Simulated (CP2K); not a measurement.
## Near-edge X-ray absorption of hydrogen cyanide by TDDFT

Wanted: line positions and strengths at the C K and N K edges of hydrogen cyanide.

Main program and level: CP2K 2026.2; linear-response TDDFT with core-valence separation, all-electron GAPW.

## 1. The structure

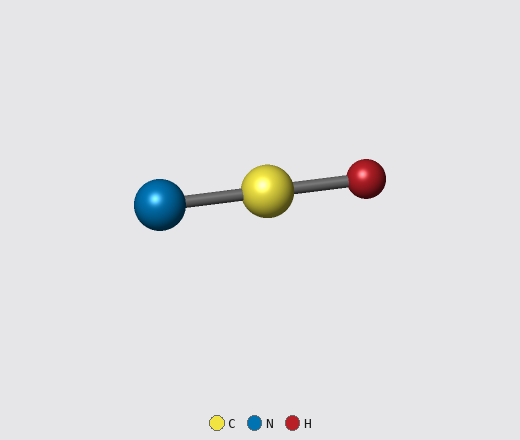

The starting structure, seen tilted (carbon yellow, nitrogen blue, hydrogen red).

Bond lengths: C1–N2 1.160 Å, C1–H3 1.065 Å. Angles: N2–C1–H3 180.0°.

## 2. Geometry

The start structure is a rough guess, built from the bonding pattern.

run.inp

```
&GLOBAL
  PROJECT mol
  RUN_TYPE GEO_OPT
  PRINT_LEVEL LOW
&END GLOBAL
&MOTION
  &GEO_OPT
    OPTIMIZER BFGS
    MAX_ITER 60
    MAX_FORCE 6.0E-4
    MAX_DR 6.0E-3
    RMS_DR 3.0E-3
  &END GEO_OPT
&END MOTION
&FORCE_EVAL
  &DFT
    BASIS_SET_FILE_NAME BASIS_MOLOPT_UZH
    POTENTIAL_FILE_NAME POTENTIAL_UZH
    CHARGE 0
    &MGRID
      CUTOFF 320
      REL_CUTOFF 40
    &END MGRID
    &SCF
      EPS_SCF 1.0E-6
      MAX_SCF 60
    &END SCF
    &XC
      &XC_FUNCTIONAL PBE
      &END XC_FUNCTIONAL
    &END XC
  &END DFT
  &SUBSYS
    &CELL
      ABC 10 10 10
      PERIODIC XYZ
    &END CELL
    &TOPOLOGY
      &CENTER_COORDINATES
      &END CENTER_COORDINATES
    &END TOPOLOGY
    &COORD
      C    -0.031700   -0.000500    0.000000
      N     1.128200    0.016900    0.000000
      H    -1.096500   -0.016400    0.000000
    &END COORD
    &KIND C
      BASIS_SET TZV2P-MOLOPT-PBE-GTH-q4
      POTENTIAL GTH-PBE-q4
    &END KIND
    &KIND N
      BASIS_SET TZV2P-MOLOPT-PBE-GTH-q5
      POTENTIAL GTH-PBE-q5
    &END KIND
    &KIND H
      BASIS_SET TZV2P-MOLOPT-PBE-GTH-q1
      POTENTIAL GTH-PBE-q1
    &END KIND
  &END SUBSYS
&END FORCE_EVAL
```

Started as:

```sh
$ OMP_NUM_THREADS=2 cp2k.psmp -i run.inp -o run.out
```

Numbers of over 12 decimals in the logs are rounded to 6 here.

What it wrote:

```text
 [... set-up and first SCF ...]
    14 DIIS/Diag.  0.53E-07    0.5     0.00000004       -16.1856729030 -3.20E-13
  *** SCF run converged in    14 steps ***
  Electronic density on regular grids:         -9.9999999997        0.0000000003
  Core density on regular grids:                9.9999999994       -0.0000000006
  Total charge density on r-space grids:       -0.0000000003
  Total charge density g-space grids:          -0.0000000003
  Overlap energy of the core charge distribution:               6.99377e-06
[...]
Total charge density on r-space grids:       -0.0000000002
  Total charge density g-space grids:          -0.0000000002
  Overlap energy of the core charge distribution:               6.88911e-06
  Self energy of the core charge distribution:                -39.585531
  Core Hamiltonian energy:                                     11.686027
  Hartree energy:                                              16.201214
  Exchange-correlation energy:                                 -4.487476
  Total energy:                                               -16.185760
 ENERGY| Total FORCE_EVAL ( QS ) energy [hartree]            -16.185760
```

Elapsed: 31 s, on 2 threads of Arm Neoverse V1, shared host; peak memory 0.58 GiB.

The optimisation converged. Bond lengths (Å): C1–N2 1.160, C–H 1.075.

## 3. C K edge, PBEh(45%), aug-cc-pVTZ

One atom of each bonding pattern is excited: C1 (bonded to N and H).

run.inp

```
&GLOBAL
  PROJECT mol
  RUN_TYPE ENERGY
  PRINT_LEVEL LOW
&END GLOBAL
&FORCE_EVAL
  &DFT
    BASIS_SET_FILE_NAME EMSL_BASIS_SETS
    POTENTIAL_FILE_NAME POTENTIAL
    AUTO_BASIS RI_XAS MEDIUM
    CHARGE 0
    &MGRID
      CUTOFF 300
      REL_CUTOFF 50
      NGRIDS 5
    &END MGRID
    &QS
      METHOD GAPW
    &END QS
    &POISSON
      PERIODIC NONE
      PSOLVER WAVELET
    &END POISSON
    &SCF
      SCF_GUESS ATOMIC
      EPS_SCF 1.0E-07
      MAX_SCF 60
    &END SCF
    &XC
      &XC_FUNCTIONAL
        &HYB_GGA_XC_PBEH
          _BETA 0.45
        &END HYB_GGA_XC_PBEH
      &END XC_FUNCTIONAL
      &HF
        FRACTION 0.45
        &MEMORY
          MAX_MEMORY 3000
        &END MEMORY
      &END HF
    &END XC
    &XAS_TDP
      &DONOR_STATES
        DEFINE_EXCITED BY_INDEX
        ATOM_LIST 1
        STATE_TYPES 1s
        N_SEARCH 2
        LOCALIZE
      &END DONOR_STATES
      TAMM_DANCOFF T
      N_EXCITED 30
      GRID C 150 200
      &KERNEL
        RI_REGION 3
        &XC_FUNCTIONAL
          &HYB_GGA_XC_PBEH
            _BETA 0.45
          &END HYB_GGA_XC_PBEH
        &END XC_FUNCTIONAL
        &EXACT_EXCHANGE
          FRACTION 0.45
        &END EXACT_EXCHANGE
      &END KERNEL
    &END XAS_TDP
    &LOCALIZE
    &END LOCALIZE
  &END DFT
  &SUBSYS
    &CELL
      ABC 11 11 11
      PERIODIC NONE
    &END CELL
    &TOPOLOGY
      &CENTER_COORDINATES
      &END CENTER_COORDINATES
    &END TOPOLOGY
    &COORD
      C    -0.028384    0.000191    0.000000
      N     1.131371    0.006625   -0.000000
      H    -1.102987   -0.006816    0.000000
    &END COORD
    &KIND C
      BASIS_SET aug-cc-pVTZ
      POTENTIAL ALL
    &END KIND
    &KIND N
      BASIS_SET aug-cc-pVTZ
      POTENTIAL ALL
    &END KIND
    &KIND H
      BASIS_SET aug-cc-pVTZ
      POTENTIAL ALL
    &END KIND
  &END SUBSYS
&END FORCE_EVAL
```

What it wrote:

```text
[banner, memory and clock lines left out]
 [... set-up lines ...]
 [... banner ...]
 TOTAL NUMBERS AND MAXIMUM NUMBERS
  Total number of            - Atomic kinds:                                   3
                             - Atoms:                                          3
                             - Shell sets:                                    35
                             - Shells:                                        37
                             - Primitive Cartesian functions:                 55
                             - Cartesian basis functions:                    135
                             - Spherical basis functions:                    115
  Maximum angular momentum of the orbital basis functions:                     3
 SCF PARAMETERS         Density guess:                                    ATOMIC
                        max_scf:                                              60
                        max_scf_history:                                       0
                        max_diis:                                              4
                        eps_scf:                                        1.00E-07
                        eps_scf_history:                                0.00E+00
                        eps_diis:                                       1.00E-01
                        eps_eigval:                                     1.00E-05
                        level_shift [a.u.]:                             0.000000
                        Mixing method:                           DIRECT_P_MIXING
                        No outer SCF
 Extrapolation method: initial_guess
 Number of electrons:                                                         14
 Number of occupied orbitals:                                                  7
 Number of molecular orbitals:                                                 7
 Number of orbital functions:                                                115
 Number of independent orbital functions:                                    115
 SCF WAVEFUNCTION OPTIMIZATION
  Step     Update method      Time    Convergence         Total energy    Change
     1 P_Mix/Diag. 0.40E+00    7.4     0.22231056       -93.4881587532 -9.35E+01
     2 P_Mix/Diag. 0.40E+00    1.6     0.12825893       -93.3783025008  1.10E-01
     3 P_Mix/Diag. 0.40E+00    1.6     0.07856086       -93.3447210481  3.36E-02
     4 DIIS/Diag.  0.15E-01    1.5     0.04674162       -93.3367282348  7.99E-03
     5 DIIS/Diag.  0.39E-01    1.6     0.01991879       -93.3420980943 -5.37E-03
     6 DIIS/Diag.  0.78E-01    1.5     0.01845920       -93.3394907077  2.61E-03
     7 DIIS/Diag.  0.43E-01    1.6     0.02243307       -93.3419086468 -2.42E-03
     8 DIIS/Diag.  0.28E-02    1.6     0.00080756       -93.3429178579 -1.01E-03
     9 DIIS/Diag.  0.80E-03    1.5     0.00008920       -93.3429216153 -3.76E-06
    10 DIIS/Diag.  0.34E-04    1.5     0.00000874       -93.3429218120 -1.97E-07
    11 DIIS/Diag.  0.63E-05    1.5     0.00000130       -93.3429218124 -4.27E-10
    12 DIIS/Diag.  0.85E-06    1.5     0.00000048       -93.3429218125 -2.22E-11
    13 DIIS/Diag.  0.10E-06    1.5     0.00000005       -93.3429218125 -3.55E-13
  *** SCF run converged in    13 steps ***
  Electronic density on regular grids:        -10.2684298905        3.7315701095
  Core density on regular grids:               14.0000000000       -0.0000000000
  Hard and soft densities (Lebedev):          -63.3305193722      -59.5989505664
  Total Rho_soft + Rho1_hard - Rho1_soft      -13.9999986962
  Total charge density (r-space):               0.0000013038
  Total Rho_soft + Rho0_soft (g-space):         0.0000012799
  Overlap energy of the core charge distribution:               2.65721e-05
  Self energy of the core charge distribution:                -78.322797
  Core Hamiltonian energy:                                    -14.514185
  Hartree energy:                                              28.923452
  Exchange-correlation energy:                                 -2.739491
  Hartree-Fock Exchange energy:                                -5.414572
  GAPW| Exc from hard and soft atomic rho1:                    -4.318121
  GAPW| local Eh = 1 center integrals:                        -16.957234
  Total energy:                                               -93.342922
  !===========================================================================!
  !                              XAS TDP                                      !
  !    Starting TDDFPT driven X-rays absorption spectroscopy calculations     !
  !===========================================================================!
  # Create and initialize the XAS_TDP environment
 LOCALIZE| The spread relative to a set of orbitals is computed
 LOCALIZE| Orbitals to be localized: Those with index between          1 and        2
 LOCALIZE| Spread defined by the Berry phase operator
 LOCALIZE| Optimal unitary transformation generated by Jacobi algorithm
  XAS_TDP| Reference calculation: Restricted Closed-Shell Kohn-Sham
  XAS_TDP| Tamm-Dancoff Approximation (TDA): On
  XAS_TDP| Transition Dipole Representation: VELOCITY
  XAS_TDP| EPS_PGF_XAS: 1.0E-05 (= EPS_PGF_ORB)
  XAS_TDP| EPS_FILTER: 1.0E-10
  XAS_TDP| Radial Grid(s) Info: Kind,  na,  nr
                                   C, 150, 200
  XAS_TDP| RI Region's Radius:  3.00 Ang
  XAS_TDP| XC Kernel Functional(s) used for the kernel:
 [... set-up lines ...]
  XAS_TDP| Exact Exchange Kernel: Yes
  EXACT_EXCHANGE| Scale: 0.450
  EXACT_EXCHANGE| Potential : Coulomb
  EXACT_EXCHANGE| EPS_SCREENING: 1.0E-08
  XAS_TDP| Overlap matrix occupation:  1.00
  # Localizing core orbitals for better identification
    Spread Functional     sum_in -w_i ln(|z_in|^2)    sum_in w_i(1-|z_in|^2)
                          sum_in w_i(1-|z_in|^2)/n
    Initial Spread (Berry) :                 0.1696358114        0.1694110490
                                             0.0847055245
    Localization by iterative Jacobi rotation
    Localization  for spin   1 converged in      1 iterations
    Spread Functional     sum_in -w_i ln(|z_in|^2)    sum_in w_i(1-|z_in|^2)
                          sum_in w_i(1-|z_in|^2)/n
    Total Spread (Berry) :                   0.1696349171        0.1694101572
                                             0.0847050786
  # Diagonalize localized MOs wrt the KS matrix in the subspace of each excited
    atom for better donor state identification.
  # Assign the relevant subset of the    2  lowest energy MOs to excited atoms
                    Associated    Associated        Distance to   MO spread (Ang^2)
  Spin  MO index    atom index     atom kind    MO center (Ang)   -w_i ln(|z_ij|^2)
     1         2             1             C          1.652E-05           2.764E-02
  # Integrating the xc kernel on the atomic grids ...
      Excited atom, natoms in RI_REGION:
                 1                    3
  # Computing the RI 3-center Coulomb integrals ...
  # Computing the RI 3-center Exchange integrals for batch    1(/   1) of 1 atoms of kind: C
  # Start of calculations for donor state of type 1s for atom   1 of kind C
    The following localized MO(s) have been associated with the donor state(s)
    based on the overlap with the components of a minimal STO basis:
                                             Spin   MO index     overlap(sum)
                                                1          2          1.00942
    The next best overlap for spin 1 is 0.00000 for MO with index    1
    Mulliken population analysis retricted to the associated MO(s) yields:
                                                  Spin  MO index     charge
                                                     1         2      1.011
    Calculations done:
    First singlet XAS excitation energy (eV):                281.824373
  !===========================================================================!
  !     End of TDDFPT driven X-rays absorption spectroscopy calculations      !
  !===========================================================================!
 ENERGY| Total FORCE_EVAL ( QS ) energy [hartree]            -93.342922
```

Run time: 32 s. Hardware: 2 threads; peak memory 1.3 GiB.

115 basis functions. The leading line of an atom is its first one with 35 % of the strongest within 2.5 eV of its lowest line over the strength cut. The first lines with a strength over 0.0015, states within 0.01 eV together:

| atom | energy (eV) | states | strength, one atom |
| --- | --- | --- | --- |
| C1 (bonded to N and H) | 281.82 | 2 | 0.1063 |
|  | 284.60 | 1 | 0.0128 |
|  | 286.57 | 2 | 0.0185 |
|  | 287.62 | 1 | 0.0038 |
|  | 289.04 | 2 | 0.0016 |
|  | 291.02 | 2 | 0.0231 |
|  | 293.20 | 1 | 0.0057 |

On this uncorrected scale the thresholds (GW2X ionisation energy less its shift, from the run below) lie at C1 287.3 eV; lines above them are discretised continuum.

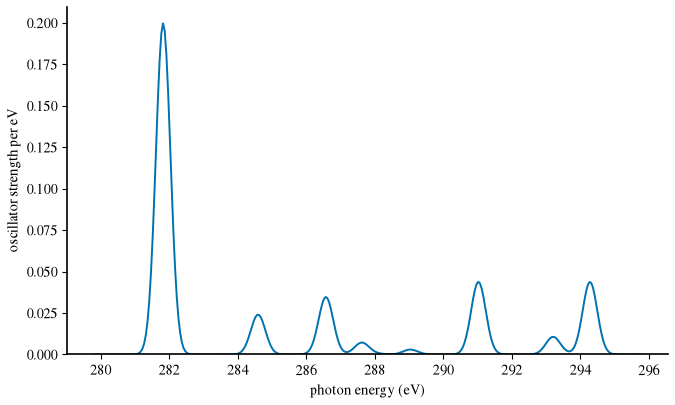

The C K spectrum of all atoms, Gaussian full width 0.5 eV.

## 4. GW2X correction, C K edge

Changed: GW2X switched on. The orbitals of the earlier run with this functional and basis are copied in, so most of the SCF is skipped.

Edit run.inp of step 3 so:

```diff
@@ -24,3 +24,3 @@
     &SCF
-      SCF_GUESS ATOMIC
+      SCF_GUESS RESTART
       EPS_SCF 1.0E-07
@@ -63,2 +63,4 @@
       &END KERNEL
+      &GW2X
+      &END GW2X
     &END XAS_TDP
```

What it wrote:

```text
 [... SCF ...]
 Total energy:                                               -93.342922
 [...]
  # Start of calculations for donor state of type 1s for atom   1 of kind C
    The following localized MO(s) have been associated with the donor state(s)
    based on the overlap with the components of a minimal STO basis:
                                             Spin   MO index     overlap(sum)
                                                1          2          1.00942
    The next best overlap for spin 1 is 0.00000 for MO with index    1
    Mulliken population analysis retricted to the associated MO(s) yields:
                                                  Spin  MO index     charge
                                                     1         2      1.011
    - GW2X correction for donor MO with spin  1 and MO index    2:
                             iteration                convergence (eV)
                                     1                       11.761228
                                     2                        1.605801
                                     3                        0.013147
                                     4                        0.000001
      Final GW2X shift for this donor MO (eV):   5.729598
    Calculations done:
    First singlet XAS excitation energy (eV):                287.553970
    Ionization potentials for XPS (GW2X):                    293.069796
  !===========================================================================!
  !     End of TDDFPT driven X-rays absorption spectroscopy calculations      !
  !===========================================================================!
 ENERGY| Total FORCE_EVAL ( QS ) energy [hartree]            -92.903120
```

It took 15 s on 2 threads; peak memory 1.3 GiB; 23 s of CPU time.

The closing ENERGY line (-92.903 Ha) differs from the SCF total energy (-93.343 Ha); it is printed after the GW2X step and isn't used here.

Against PBEh(45%) in aug-cc-pVTZ, the leading line moves by +5.73 eV, to 287.55 eV.

| atom | GW2X shift (eV) | core ionisation energy (eV) | leading line (eV) | term value (eV) |
| --- | --- | --- | --- | --- |
| C1 | 5.73 | 293.07 | 287.55 | 5.52 |

## 5. N K edge, PBEh(45%), aug-cc-pVTZ

One atom of each bonding pattern is excited: N2 (bonded to C).

Edit run.inp of step 4 so:

```diff
@@ -44,3 +44,3 @@
         DEFINE_EXCITED BY_INDEX
-        ATOM_LIST 1
+        ATOM_LIST 2
         STATE_TYPES 1s
@@ -51,3 +51,3 @@
       N_EXCITED 30
-      GRID C 150 200
+      GRID N 150 200
       &KERNEL
@@ -63,4 +63,2 @@
       &END KERNEL
-      &GW2X
-      &END GW2X
     &END XAS_TDP
```

What it wrote:

```text
 [... SCF ...]
 Total energy:                                               -93.342922
 [...]
  # Start of calculations for donor state of type 1s for atom   2 of kind N
    The following localized MO(s) have been associated with the donor state(s)
    based on the overlap with the components of a minimal STO basis:
                                             Spin   MO index     overlap(sum)
                                                1          1          1.00593
    The next best overlap for spin 1 is 0.00000 for MO with index    1
    Mulliken population analysis retricted to the associated MO(s) yields:
                                                  Spin  MO index     charge
                                                     1         1      1.007
    Calculations done:
    First singlet XAS excitation energy (eV):                395.148216
  !===========================================================================!
  !     End of TDDFPT driven X-rays absorption spectroscopy calculations      !
  !===========================================================================!
 ENERGY| Total FORCE_EVAL ( QS ) energy [hartree]            -93.342922
```

Run time: 14 s. Hardware: 2 threads; peak memory 1.2 GiB.

115 basis functions. The leading line of an atom is its first one with 35 % of the strongest within 2.5 eV of its lowest line over the strength cut. The first lines with a strength over 0.0015, states within 0.01 eV together:

| atom | energy (eV) | states | strength, one atom |
| --- | --- | --- | --- |
| N2 (bonded to C) | 395.15 | 2 | 0.1166 |
|  | 399.52 | 1 | 0.0031 |
|  | 401.22 | 1 | 0.0096 |
|  | 402.32 | 2 | 0.0118 |
|  | 404.65 | 1 | 0.0045 |
|  | 407.18 | 1 | 0.0126 |
|  | 407.87 | 2 | 0.0195 |

On this uncorrected scale the thresholds (GW2X ionisation energy less its shift, from the run below) lie at N2 401.0 eV; lines above them are discretised continuum.

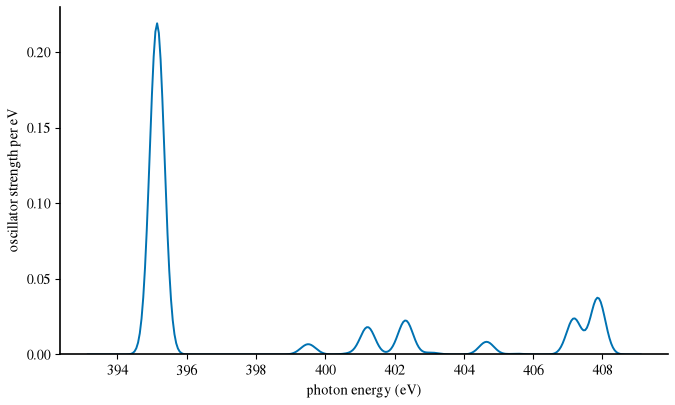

The N K spectrum of all atoms, Gaussian full width 0.5 eV.

## 6. GW2X correction, N K edge

Changed: GW2X switched on. The orbitals of the earlier run with this functional and basis are copied in, so most of the SCF is skipped.

Edit run.inp of step 5 so:

```diff
@@ -63,2 +63,4 @@
       &END KERNEL
+      &GW2X
+      &END GW2X
     &END XAS_TDP
```

What it wrote:

```text
 [... SCF ...]
 Total energy:                                               -93.342922
 [...]
  # Start of calculations for donor state of type 1s for atom   2 of kind N
    The following localized MO(s) have been associated with the donor state(s)
    based on the overlap with the components of a minimal STO basis:
                                             Spin   MO index     overlap(sum)
                                                1          1          1.00593
[...]
4                        0.000449
      Final GW2X shift for this donor MO (eV):   4.047395
    Calculations done:
    First singlet XAS excitation energy (eV):                399.195611
    Ionization potentials for XPS (GW2X):                    405.067449
  !===========================================================================!
  !     End of TDDFPT driven X-rays absorption spectroscopy calculations      !
  !===========================================================================!
 ENERGY| Total FORCE_EVAL ( QS ) energy [hartree]            -92.903120
```

Elapsed: 14 s, on 2 threads; peak memory 1.3 GiB; 22 s of CPU time.

The closing ENERGY line (-92.903 Ha) differs from the SCF total energy (-93.343 Ha); it is printed after the GW2X step and isn't used here.

Against PBEh(45%) in aug-cc-pVTZ, the leading line moves by +4.05 eV, to 399.20 eV.

| atom | GW2X shift (eV) | core ionisation energy (eV) | leading line (eV) | term value (eV) |
| --- | --- | --- | --- | --- |
| N2 | 4.05 | 405.07 | 399.20 | 5.87 |

[end of part 1 of 2]

[Banner, clock and machine lines of the logs are left out without a mark of their own.]

[Logs are printed without paths, hosts, clocks, repeated set-up lines and the standing remarks that a program may print on its own settings, such as how far it seeks lower states.]

[Hosts, paths, dates, database ids (printed as entryN), source tags and the programs' standing remarks are cut or masked in the printed files.]
